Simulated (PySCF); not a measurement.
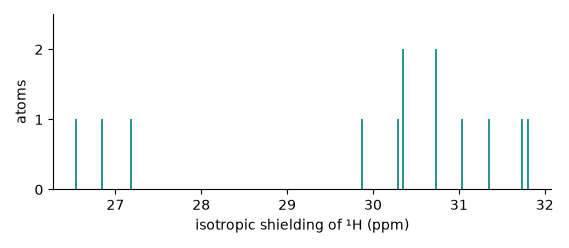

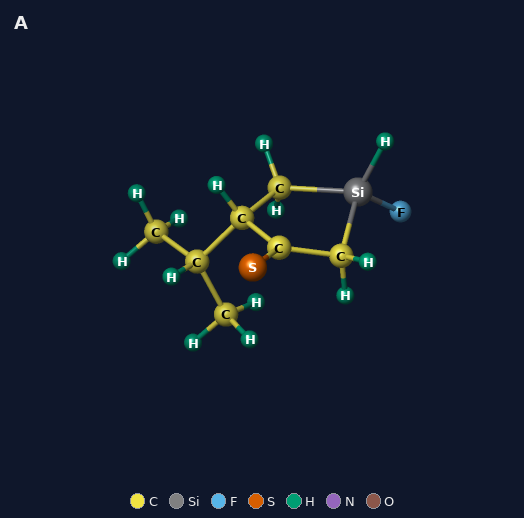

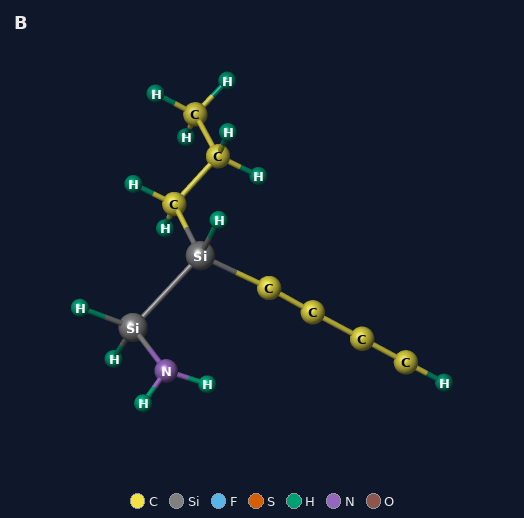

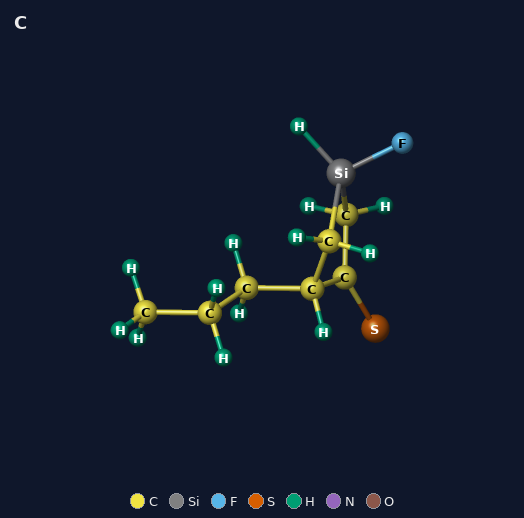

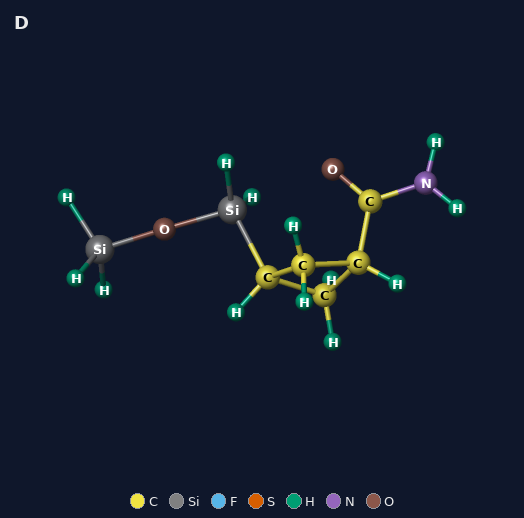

The sticks are computed shieldings of one of the molecules, for one fixed geometry (GFN2-xTB) with near-equal lines merged to their mean. Low shielding means a high chemical shift. Method: GIAO PBE0/pcSseg-1 NMR shielding, non-relativistic, gas phase (PySCF 2.14.0).

**Which molecule gives this pattern?**

B, `C#CC#C[Si@@H](CCC)[SiH2]N`. Its 13 H atoms give lines at 26.54, 26.84, 27.19, 29.87, 30.29, 30.35 (2 atoms), 30.74 (2 atoms), 31.03, 31.35, 31.73, 31.81 ppm.

The geometry is semi-empirical. Around Si such bond lengths and angles can be off by a tenth of an ångström or more and by several degrees, and values that hang on the shape move with them.

Timing: 4 timed runs behind this (PBE0/pcSseg-1 NMR shielding; inputs of 23 atoms) needed 2 to 2.5 min of wall time each, on one thread of Arm Neoverse N1. The hosts were shared with other jobs, which can slow a run.
